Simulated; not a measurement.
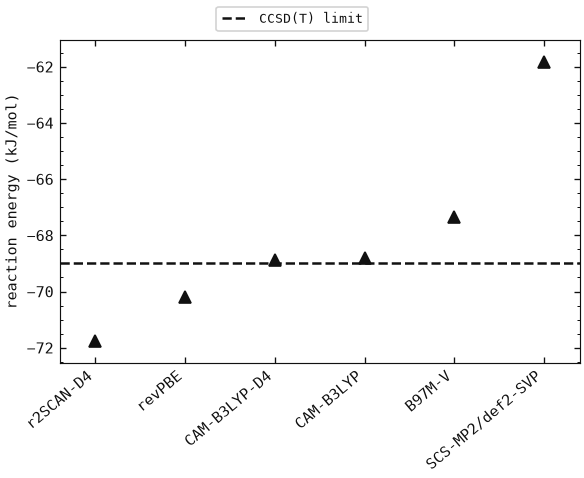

Electronic reaction energy of GeH₂S ([SH][GeH]) [singlet] + CH₇FGeSi (C[SiH2][GeH2][F]) → GeHSF ([F][Ge][SH]) [singlet] + CH₈GeSi (C[SiH2][GeH3]) (SMILES in brackets) at several levels (functionals in def2-TZVPP unless a basis is named), isolated molecules at PBE0-D4 triple-zeta geometries, minima by their frequencies, no zero-point or thermal terms. The line is frozen-core CCSD(T) at the basis limit (MP2 extrapolated from triple and quadruple zeta, plus CCSD(T) less MP2 in a smaller set). No dispersion term is added to revPBE and CAM-B3LYP. The distance of SCS-MP2/def2-SVP to the limit includes basis error.

What range do the values span, the line included?

From −71.8 kJ/mol (r2SCAN-D4) to −61.8 kJ/mol (SCS-MP2/def2-SVP).

Which level comes closest to the line (CCSD(T) limit), and which misses most?

Closest CAM-B3LYP-D4 (−68.9 kJ/mol), against −69.0 kJ/mol; farthest SCS-MP2/def2-SVP (−61.8 kJ/mol).

Note: no scalar relativity up to krypton; outer-core shells are correlated without core-valence functions, which makes the correlated values less sure; one conformer of each flexible molecule.
